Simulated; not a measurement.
# Molecular dynamics, with input and output: GeH6O2 (part 1 of 5)

GeH6O2, computed with RHF/def2-mTZVP.

It belongs to a series of runs on one base structure; here: dynamics from the highest image of the converged band. Figures and captions count atoms from 1; the log counts them from 0 in places.

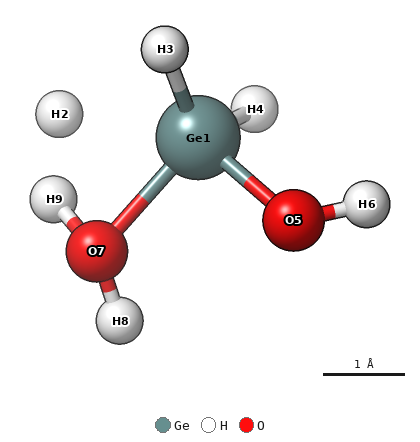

*The starting structure (ball-and-stick view, seen at a tilt; atoms are numbered from 1 in the order of the input). Sticks mark near contacts.*

Bond lengths as drawn: Ge–H 1.52 to 1.53 Å, Ge–O 1.79 to 1.90 Å and H–O 0.94 to 1.11 Å.

**Input**
```yaml
crystal:
  periodic: [false, false, false]
  atoms:
    - { symbol: Ge, position_ang: [-0.088895, -0.374566, 0.018251] }
    - { symbol: H, position_ang: [0.910766, 0.310571, 1.696639] }
    - { symbol: H, position_ang: [0.929596, 0.309479, -0.875289] }
    - { symbol: H, position_ang: [-1.262546, 0.4193, 0.584049] }
    - { symbol: O, position_ang: [-0.88217, -1.651171, -0.945205] }
    - { symbol: H, position_ang: [-1.702041, -1.415816, -1.349175] }
    - { symbol: O, position_ang: [0.767065, -1.706585, 1.066628] }
    - { symbol: H, position_ang: [0.236527, -2.417046, 1.409462] }
    - { symbol: H, position_ang: [0.996594, -0.837865, 1.71574] }
basis:
  gaussian: { orbitals: def2-mTZVP }
hamiltonian:
  xc: hf
md:
  timestep: 0.5
  n_steps: 200
  ensemble: nve
  temperature: 100.0
  initial_velocities: maxwell_boltzmann
  seed: 3094
```

Machine: 1 thread of Arm Neoverse V2, 24 GiB of memory available, shared host.

Launched with:
```bash
dft run input.yaml --threads 1 --pin off --max-ram 2048MiB --backend cpu --events-out ev --progress --plain --runs-dir out
```

**The program's output**
```
Engine: dft, aarch64-unknown-linux-gnu
Functional definition: HF
  exchange = exact_x
  correlation = 0
1047 factors; integrals over basis functions are off by at most 4.8e-4 eV
mean field evaluation 1: about -60637.8392 eV, gradient 4.7e1 eV
mean field evaluation 2: about -60637.9145 eV, gradient 4.7e1 eV
mean field evaluation 4: about -60641.8350 eV, gradient 2.8e0 eV
mean field evaluation 8: about -60641.8653 eV, gradient 2.1e-1 eV
mean field -60641.86542876 eV, -2228.5474499744 hartree, gradient 3.7e-5 eV, S^2 0.000000; 0 other end points of the search recorded, 0 dependent functions left out
the calculation of the forces begins
reference -60641.86542876 eV, -2228.5474499744 hartree; 27, 27 occupied and 75, 75 virtual orbitals, 1047 factors
md step     0: t =     0.00 fs  T =   100.0 K  F+E_penalty+E_count = -60641.86542876 eV  E_kin = 0.090482 eV  conserved = -60641.77494677 eV  (36 SCF iters)
these checks for a lower state are left out or cut short: starts, cluster_reference, orbital_swaps, neighbouring_geometries, increment
1047 factors; integrals over basis functions are off by at most 4.8e-4 eV
mean field evaluation 16: about -60641.8648 eV, gradient 1.4e-3 eV
mean field -60641.86486428 eV, -2228.5474292299 hartree, gradient 2.3e-5 eV, S^2 0.000000; 0 other end points of the search recorded, 0 dependent functions left out
the calculation of the forces begins
reference -60641.86486428 eV, -2228.5474292299 hartree; 27, 27 occupied and 75, 75 virtual orbitals, 1047 factors
md step     1: t =     0.50 fs  T =    99.4 K  F+E_penalty+E_count = -60641.86486428 eV  E_kin = 0.089938 eV  conserved = -60641.77492664 eV  (37 SCF iters)
[... from here on the SCF iterations and repeated set-up lines of each step are left out, up to the last step ...]
md step     2: t =     1.00 fs  T =    97.8 K  F+E_penalty+E_count = -60641.86337020 eV  E_kin = 0.088479 eV  conserved = -60641.77489153 eV  (36 SCF iters)
md step     3: t =     1.50 fs  T =    95.7 K  F+E_penalty+E_count = -60641.86146465 eV  E_kin = 0.086605 eV  conserved = -60641.77486000 eV  (37 SCF iters)
md step     4: t =     2.00 fs  T =    93.7 K  F+E_penalty+E_count = -60641.85962289 eV  E_kin = 0.084776 eV  conserved = -60641.77484717 eV  (36 SCF iters)
md step     5: t =     2.50 fs  T =    91.9 K  F+E_penalty+E_count = -60641.85804990 eV  E_kin = 0.083195 eV  conserved = -60641.77485508 eV  (37 SCF iters)
md step     6: t =     3.00 fs  T =    90.4 K  F+E_penalty+E_count = -60641.85664771 eV  E_kin = 0.081775 eV  conserved = -60641.77487238 eV  (37 SCF iters)
md step     7: t =     3.50 fs  T =    88.7 K  F+E_penalty+E_count = -60641.85518289 eV  E_kin = 0.080300 eV  conserved = -60641.77488307 eV  (37 SCF iters)
md step     8: t =     4.00 fs  T =    86.9 K  F+E_penalty+E_count = -60641.85352496 eV  E_kin = 0.078648 eV  conserved = -60641.77487745 eV  (37 SCF iters)
md step     9: t =     4.50 fs  T =    85.0 K  F+E_penalty+E_count = -60641.85179279 eV  E_kin = 0.076936 eV  conserved = -60641.77485716 eV  (36 SCF iters)
md step    10: t =     5.00 fs  T =    83.4 K  F+E_penalty+E_count = -60641.85032668 eV  E_kin = 0.075494 eV  conserved = -60641.77483311 eV  (37 SCF iters)
md step    11: t =     5.50 fs  T =    82.6 K  F+E_penalty+E_count = -60641.84951828 eV  E_kin = 0.074700 eV  conserved = -60641.77481820 eV  (38 SCF iters)
md step    12: t =     6.00 fs  T =    82.7 K  F+E_penalty+E_count = -60641.84960839 eV  E_kin = 0.074788 eV  conserved = -60641.77481995 eV  (37 SCF iters)
md step    13: t =     6.50 fs  T =    83.7 K  F+E_penalty+E_count = -60641.85057014 eV  E_kin = 0.075734 eV  conserved = -60641.77483571 eV  (38 SCF iters)
md step    14: t =     7.00 fs  T =    85.4 K  F+E_penalty+E_count = -60641.85215060 eV  E_kin = 0.077298 eV  conserved = -60641.77485305 eV  (38 SCF iters)
md step    15: t =     7.50 fs  T =    87.5 K  F+E_penalty+E_count = -60641.85406882 eV  E_kin = 0.079215 eV  conserved = -60641.77485421 eV  (37 SCF iters)
md step    16: t =     8.00 fs  T =    90.0 K  F+E_penalty+E_count = -60641.85629533 eV  E_kin = 0.081472 eV  conserved = -60641.77482381 eV  (37 SCF iters)
md step    17: t =     8.50 fs  T =    93.4 K  F+E_penalty+E_count = -60641.85929093 eV  E_kin = 0.084534 eV  conserved = -60641.77475654 eV  (36 SCF iters)
md step    18: t =     9.00 fs  T =    98.8 K  F+E_penalty+E_count = -60641.86409292 eV  E_kin = 0.089434 eV  conserved = -60641.77465867 eV  (37 SCF iters)
md step    19: t =     9.50 fs  T =   108.0 K  F+E_penalty+E_count = -60641.87222562 eV  E_kin = 0.097684 eV  conserved = -60641.77454182 eV  (59 SCF iters)
md step    20: t =    10.00 fs  T =   122.8 K  F+E_penalty+E_count = -60641.88553369 eV  E_kin = 0.111122 eV  conserved = -60641.77441169 eV  (37 SCF iters)
md step    21: t =    10.50 fs  T =   145.7 K  F+E_penalty+E_count = -60641.90611053 eV  E_kin = 0.131850 eV  conserved = -60641.77426066 eV  (37 SCF iters)
md step    22: t =    11.00 fs  T =   179.4 K  F+E_penalty+E_count = -60641.93643298 eV  E_kin = 0.162359 eV  conserved = -60641.77407439 eV  (36 SCF iters)
md step    23: t =    11.50 fs  T =   227.4 K  F+E_penalty+E_count = -60641.97961041 eV  E_kin = 0.205754 eV  conserved = -60641.77385673 eV  (36 SCF iters)
md step    24: t =    12.00 fs  T =   293.7 K  F+E_penalty+E_count = -60642.03938397 eV  E_kin = 0.265710 eV  conserved = -60641.77367375 eV  (36 SCF iters)
md step    25: t =    12.50 fs  T =   381.9 K  F+E_penalty+E_count = -60642.11923958 eV  E_kin = 0.345527 eV  conserved = -60641.77371279 eV  (36 SCF iters)
md step    26: t =    13.00 fs  T =   492.4 K  F+E_penalty+E_count = -60642.21982568 eV  E_kin = 0.445503 eV  conserved = -60641.77432318 eV  (36 SCF iters)
md step    27: t =    13.50 fs  T =   617.1 K  F+E_penalty+E_count = -60642.33427223 eV  E_kin = 0.558366 eV  conserved = -60641.77590610 eV  (36 SCF iters)
md step    28: t =    14.00 fs  T =   735.1 K  F+E_penalty+E_count = -60642.44347222 eV  E_kin = 0.665114 eV  conserved = -60641.77835843 eV  (36 SCF iters)
md step    29: t =    14.50 fs  T =   817.7 K  F+E_penalty+E_count = -60642.51986674 eV  E_kin = 0.739902 eV  conserved = -60641.77996476 eV  (36 SCF iters)
md step    30: t =    15.00 fs  T =   858.1 K  F+E_penalty+E_count = -60642.55398054 eV  E_kin = 0.776451 eV  conserved = -60641.77752957 eV  (35 SCF iters)
md step    31: t =    15.50 fs  T =   909.3 K  F+E_penalty+E_count = -60642.59459089 eV  E_kin = 0.822796 eV  conserved = -60641.77179455 eV  (37 SCF iters)
md step    32: t =    16.00 fs  T =  1055.8 K  F+E_penalty+E_count = -60642.72646756 eV  E_kin = 0.955309 eV  conserved = -60641.77115851 eV  (37 SCF iters)
md step    33: t =    16.50 fs  T =  1303.3 K  F+E_penalty+E_count = -60642.95682873 eV  E_kin = 1.179214 eV  conserved = -60641.77761508 eV  (37 SCF iters)
md step    34: t =    17.00 fs  T =  1557.2 K  F+E_penalty+E_count = -60643.19142775 eV  E_kin = 1.409005 eV  conserved = -60641.78242243 eV  (37 SCF iters)
md step    35: t =    17.50 fs  T =  1733.5 K  F+E_penalty+E_count = -60643.35055834 eV  E_kin = 1.568509 eV  conserved = -60641.78204963 eV  (37 SCF iters)
md step    36: t =    18.00 fs  T =  1822.7 K  F+E_penalty+E_count = -60643.42846822 eV  E_kin = 1.649257 eV  conserved = -60641.77921124 eV  (37 SCF iters)
md step    37: t =    18.50 fs  T =  1862.8 K  F+E_penalty+E_count = -60643.46191538 eV  E_kin = 1.685504 eV  conserved = -60641.77641099 eV  (37 SCF iters)
md step    38: t =    19.00 fs  T =  1898.1 K  F+E_penalty+E_count = -60643.49195183 eV  E_kin = 1.717437 eV  conserved = -60641.77451496 eV  (37 SCF iters)
md step    39: t =    19.50 fs  T =  1960.8 K  F+E_penalty+E_count = -60643.54775704 eV  E_kin = 1.774129 eV  conserved = -60641.77362798 eV  (37 SCF iters)
md step    40: t =    20.00 fs  T =  2066.0 K  F+E_penalty+E_count = -60643.64309284 eV  E_kin = 1.869330 eV  conserved = -60641.77376237 eV  (37 SCF iters)
md step    41: t =    20.50 fs  T =  2210.7 K  F+E_penalty+E_count = -60643.77538321 eV  E_kin = 2.000324 eV  conserved = -60641.77505969 eV  (36 SCF iters)
md step    42: t =    21.00 fs  T =  2371.9 K  F+E_penalty+E_count = -60643.92379909 eV  E_kin = 2.146113 eV  conserved = -60641.77768559 eV  (37 SCF iters)
md step    43: t =    21.50 fs  T =  2505.6 K  F+E_penalty+E_count = -60644.04830733 eV  E_kin = 2.267074 eV  conserved = -60641.78123349 eV  (35 SCF iters)
md step    44: t =    22.00 fs  T =  2559.5 K  F+E_penalty+E_count = -60644.09935444 eV  E_kin = 2.315912 eV  conserved = -60641.78344201 eV  (36 SCF iters)
md step    45: t =    22.50 fs  T =  2514.6 K  F+E_penalty+E_count = -60644.05530854 eV  E_kin = 2.275231 eV  conserved = -60641.78007722 eV  (37 SCF iters)
md step    46: t =    23.00 fs  T =  2439.2 K  F+E_penalty+E_count = -60643.97882771 eV  E_kin = 2.207081 eV  conserved = -60641.77174639 eV  (37 SCF iters)
md step    47: t =    23.50 fs  T =  2455.5 K  F+E_penalty+E_count = -60643.99177903 eV  E_kin = 2.221759 eV  conserved = -60641.77002020 eV  (37 SCF iters)
md step    48: t =    24.00 fs  T =  2586.2 K  F+E_penalty+E_count = -60644.11781183 eV  E_kin = 2.340021 eV  conserved = -60641.77779116 eV  (37 SCF iters)
md step    49: t =    24.50 fs  T =  2722.1 K  F+E_penalty+E_count = -60644.24614182 eV  E_kin = 2.463053 eV  conserved = -60641.78308906 eV  (37 SCF iters)
md step    50: t =    25.00 fs  T =  2769.8 K  F+E_penalty+E_count = -60644.28814849 eV  E_kin = 2.506168 eV  conserved = -60641.78198019 eV  (36 SCF iters)
md step    51: t =    25.50 fs  T =  2728.5 K  F+E_penalty+E_count = -60644.24719501 eV  E_kin = 2.468802 eV  conserved = -60641.77839319 eV  (36 SCF iters)
md step    52: t =    26.00 fs  T =  2648.2 K  F+E_penalty+E_count = -60644.17148673 eV  E_kin = 2.396182 eV  conserved = -60641.77530486 eV  (58 SCF iters)
md step    53: t =    26.50 fs  T =  2579.4 K  F+E_penalty+E_count = -60644.10741786 eV  E_kin = 2.333914 eV  conserved = -60641.77350408 eV  (36 SCF iters)
md step    54: t =    27.00 fs  T =  2553.6 K  F+E_penalty+E_count = -60644.08351940 eV  E_kin = 2.310593 eV  conserved = -60641.77292604 eV  (37 SCF iters)
md step    55: t =    27.50 fs  T =  2581.4 K  F+E_penalty+E_count = -60644.10920455 eV  E_kin = 2.335739 eV  conserved = -60641.77346514 eV  (28 SCF iters)
md step    56: t =    28.00 fs  T =  2653.1 K  F+E_penalty+E_count = -60644.17573162 eV  E_kin = 2.400535 eV  conserved = -60641.77519679 eV  (28 SCF iters)
md step    57: t =    28.50 fs  T =  2738.1 K  F+E_penalty+E_count = -60644.25564227 eV  E_kin = 2.477456 eV  conserved = -60641.77818670 eV  (27 SCF iters)
md step    58: t =    29.00 fs  T =  2787.5 K  F+E_penalty+E_count = -60644.30390393 eV  E_kin = 2.522186 eV  conserved = -60641.78171815 eV  (26 SCF iters)
md step    59: t =    29.50 fs  T =  2751.8 K  F+E_penalty+E_count = -60644.27280540 eV  E_kin = 2.489856 eV  conserved = -60641.78294956 eV  (27 SCF iters)
md step    60: t =    30.00 fs  T =  2629.3 K  F+E_penalty+E_count = -60644.15687097 eV  E_kin = 2.379000 eV  conserved = -60641.77787079 eV  (27 SCF iters)
md step    61: t =    30.50 fs  T =  2510.9 K  F+E_penalty+E_count = -60644.04180357 eV  E_kin = 2.271887 eV  conserved = -60641.76991624 eV  (27 SCF iters)
md step    62: t =    31.00 fs  T =  2509.4 K  F+E_penalty+E_count = -60644.04163652 eV  E_kin = 2.270570 eV  conserved = -60641.77106607 eV  (27 SCF iters)
md step    63: t =    31.50 fs  T =  2609.6 K  F+E_penalty+E_count = -60644.14056415 eV  E_kin = 2.361221 eV  conserved = -60641.77934311 eV  (27 SCF iters)
md step    64: t =    32.00 fs  T =  2690.8 K  F+E_penalty+E_count = -60644.21774953 eV  E_kin = 2.434726 eV  conserved = -60641.78302333 eV  (35 SCF iters)
md step    65: t =    32.50 fs  T =  2680.6 K  F+E_penalty+E_count = -60644.20635472 eV  E_kin = 2.425430 eV  conserved = -60641.78092503 eV  (36 SCF iters)
md step    66: t =    33.00 fs  T =  2596.0 K  F+E_penalty+E_count = -60644.12616243 eV  E_kin = 2.348893 eV  conserved = -60641.77726973 eV  (36 SCF iters)
md step    67: t =    33.50 fs  T =  2490.9 K  F+E_penalty+E_count = -60644.02825986 eV  E_kin = 2.253821 eV  conserved = -60641.77443858 eV  (36 SCF iters)
md step    68: t =    34.00 fs  T =  2412.6 K  F+E_penalty+E_count = -60643.95591387 eV  E_kin = 2.182996 eV  conserved = -60641.77291755 eV  (37 SCF iters)
md step    69: t =    34.50 fs  T =  2388.2 K  F+E_penalty+E_count = -60643.93344929 eV  E_kin = 2.160852 eV  conserved = -60641.77259680 eV  (36 SCF iters)
md step    70: t =    35.00 fs  T =  2423.4 K  F+E_penalty+E_count = -60643.96612124 eV  E_kin = 2.192711 eV  conserved = -60641.77341024 eV  (36 SCF iters)
md step    71: t =    35.50 fs  T =  2503.6 K  F+E_penalty+E_count = -60644.04077842 eV  E_kin = 2.265321 eV  conserved = -60641.77545718 eV  (36 SCF iters)
md step    72: t =    36.00 fs  T =  2593.4 K  F+E_penalty+E_count = -60644.12524288 eV  E_kin = 2.346532 eV  conserved = -60641.77871062 eV  (36 SCF iters)
md step    73: t =    36.50 fs  T =  2640.6 K  F+E_penalty+E_count = -60644.17134169 eV  E_kin = 2.389272 eV  conserved = -60641.78206940 eV  (36 SCF iters)
md step    74: t =    37.00 fs  T =  2601.3 K  F+E_penalty+E_count = -60644.13581599 eV  E_kin = 2.353706 eV  conserved = -60641.78211020 eV  (35 SCF iters)
md step    75: t =    37.50 fs  T =  2493.7 K  F+E_penalty+E_count = -60644.03189428 eV  E_kin = 2.256350 eV  conserved = -60641.77554429 eV  (35 SCF iters)
md step    76: t =    38.00 fs  T =  2426.0 K  F+E_penalty+E_count = -60643.96391941 eV  E_kin = 2.195126 eV  conserved = -60641.76879328 eV  (36 SCF iters)
md step    77: t =    38.50 fs  T =  2491.2 K  F+E_penalty+E_count = -60644.02681507 eV  E_kin = 2.254130 eV  conserved = -60641.77268528 eV  (36 SCF iters)
md step    78: t =    39.00 fs  T =  2636.7 K  F+E_penalty+E_count = -60644.16653641 eV  E_kin = 2.385783 eV  conserved = -60641.78075361 eV  (35 SCF iters)
md step    79: t =    39.50 fs  T =  2739.5 K  F+E_penalty+E_count = -60644.26162925 eV  E_kin = 2.478768 eV  conserved = -60641.78286077 eV  (35 SCF iters)
md step    80: t =    40.00 fs  T =  2748.5 K  F+E_penalty+E_count = -60644.26706071 eV  E_kin = 2.486941 eV  conserved = -60641.78011979 eV  (35 SCF iters)
md step    81: t =    40.50 fs  T =  2693.7 K  F+E_penalty+E_count = -60644.21395483 eV  E_kin = 2.437345 eV  conserved = -60641.77661019 eV  (35 SCF iters)
md step    82: t =    41.00 fs  T =  2628.7 K  F+E_penalty+E_count = -60644.15261238 eV  E_kin = 2.378473 eV  conserved = -60641.77413916 eV  (35 SCF iters)
md step    83: t =    41.50 fs  T =  2595.3 K  F+E_penalty+E_count = -60644.12123557 eV  E_kin = 2.348275 eV  conserved = -60641.77296037 eV  (35 SCF iters)
md step    84: t =    42.00 fs  T =  2614.7 K  F+E_penalty+E_count = -60644.13877074 eV  E_kin = 2.365819 eV  conserved = -60641.77295160 eV  (36 SCF iters)
md step    85: t =    42.50 fs  T =  2687.0 K  F+E_penalty+E_count = -60644.20537314 eV  E_kin = 2.431279 eV  conserved = -60641.77409449 eV  (36 SCF iters)
md step    86: t =    43.00 fs  T =  2791.9 K  F+E_penalty+E_count = -60644.30262640 eV  E_kin = 2.526128 eV  conserved = -60641.77649844 eV  (35 SCF iters)
md step    87: t =    43.50 fs  T =  2888.0 K  F+E_penalty+E_count = -60644.39311560 eV  E_kin = 2.613131 eV  conserved = -60641.77998437 eV  (59 SCF iters)
md step    88: t =    44.00 fs  T =  2921.4 K  F+E_penalty+E_count = -60644.42626735 eV  E_kin = 2.643302 eV  conserved = -60641.78296485 eV  (35 SCF iters)
md step    89: t =    44.50 fs  T =  2856.9 K  F+E_penalty+E_count = -60644.36649159 eV  E_kin = 2.584969 eV  conserved = -60641.78152241 eV  (36 SCF iters)
md step    90: t =    45.00 fs  T =  2735.9 K  F+E_penalty+E_count = -60644.24923145 eV  E_kin = 2.475476 eV  conserved = -60641.77375564 eV  (36 SCF iters)
md step    91: t =    45.50 fs  T =  2678.7 K  F+E_penalty+E_count = -60644.19266870 eV  E_kin = 2.423744 eV  conserved = -60641.76892515 eV  (36 SCF iters)
md step    92: t =    46.00 fs  T =  2750.7 K  F+E_penalty+E_count = -60644.26389649 eV  E_kin = 2.488890 eV  conserved = -60641.77500653 eV  (37 SCF iters)
md step    93: t =    46.50 fs  T =  2868.7 K  F+E_penalty+E_count = -60644.37775643 eV  E_kin = 2.595662 eV  conserved = -60641.78209398 eV  (35 SCF iters)
md step    94: t =    47.00 fs  T =  2918.8 K  F+E_penalty+E_count = -60644.42359191 eV  E_kin = 2.641005 eV  conserved = -60641.78258712 eV  (36 SCF iters)
md step    95: t =    47.50 fs  T =  2874.2 K  F+E_penalty+E_count = -60644.37996438 eV  E_kin = 2.600649 eV  conserved = -60641.77931560 eV  (36 SCF iters)
md step    96: t =    48.00 fs  T =  2776.3 K  F+E_penalty+E_count = -60644.28798808 eV  E_kin = 2.512063 eV  conserved = -60641.77592498 eV  (36 SCF iters)
md step    97: t =    48.50 fs  T =  2678.7 K  F+E_penalty+E_count = -60644.19747695 eV  E_kin = 2.423769 eV  conserved = -60641.77370805 eV  (36 SCF iters)
md step    98: t =    49.00 fs  T =  2619.7 K  F+E_penalty+E_count = -60644.14312899 eV  E_kin = 2.370377 eV  conserved = -60641.77275200 eV  (36 SCF iters)
md step    99: t =    49.50 fs  T =  2616.5 K  F+E_penalty+E_count = -60644.14038039 eV  E_kin = 2.367430 eV  conserved = -60641.77295069 eV  (37 SCF iters)
md step   100: t =    50.00 fs  T =  2665.3 K  F+E_penalty+E_count = -60644.18599315 eV  E_kin = 2.411650 eV  conserved = -60641.77434351 eV  (37 SCF iters)
md step   101: t =    50.50 fs  T =  2741.6 K  F+E_penalty+E_count = -60644.25768335 eV  E_kin = 2.480646 eV  conserved = -60641.77703746 eV  (37 SCF iters)
md step   102: t =    51.00 fs  T =  2800.0 K  F+E_penalty+E_count = -60644.31412451 eV  E_kin = 2.533486 eV  conserved = -60641.78063866 eV  (36 SCF iters)
md step   103: t =    51.50 fs  T =  2786.8 K  F+E_penalty+E_count = -60644.30451803 eV  E_kin = 2.521528 eV  conserved = -60641.78299013 eV  (36 SCF iters)
md step   104: t =    52.00 fs  T =  2679.9 K  F+E_penalty+E_count = -60644.20471827 eV  E_kin = 2.424836 eV  conserved = -60641.77988256 eV  (36 SCF iters)
md step   105: t =    52.50 fs  T =  2544.4 K  F+E_penalty+E_count = -60644.07382909 eV  E_kin = 2.302264 eV  conserved = -60641.77156536 eV  (37 SCF iters)
md step   106: t =    53.00 fs  T =  2503.6 K  F+E_penalty+E_count = -60644.03459591 eV  E_kin = 2.265263 eV  conserved = -60641.76933250 eV  (37 SCF iters)
md step   107: t =    53.50 fs  T =  2587.2 K  F+E_penalty+E_count = -60644.11785031 eV  E_kin = 2.340907 eV  conserved = -60641.77694321 eV  (37 SCF iters)
md step   108: t =    54.00 fs  T =  2688.6 K  F+E_penalty+E_count = -60644.21531919 eV  E_kin = 2.432699 eV  conserved = -60641.78262000 eV  (36 SCF iters)
md step   109: t =    54.50 fs  T =  2709.7 K  F+E_penalty+E_count = -60644.23357330 eV  E_kin = 2.451775 eV  conserved = -60641.78179866 eV  (36 SCF iters)
md step   110: t =    55.00 fs  T =  2644.9 K  F+E_penalty+E_count = -60644.17148427 eV  E_kin = 2.393190 eV  conserved = -60641.77829383 eV  (36 SCF iters)
md step   111: t =    55.50 fs  T =  2542.5 K  F+E_penalty+E_count = -60644.07567426 eV  E_kin = 2.300498 eV  conserved = -60641.77517608 eV  (37 SCF iters)
md step   112: t =    56.00 fs  T =  2453.0 K  F+E_penalty+E_count = -60643.99284364 eV  E_kin = 2.219543 eV  conserved = -60641.77330033 eV  (37 SCF iters)
```

The run behind this (9 atoms in its input) took 8.2 min of wall time on one thread of Arm Neoverse V2. The machine was shared, so the time is rough. The program was a development build.
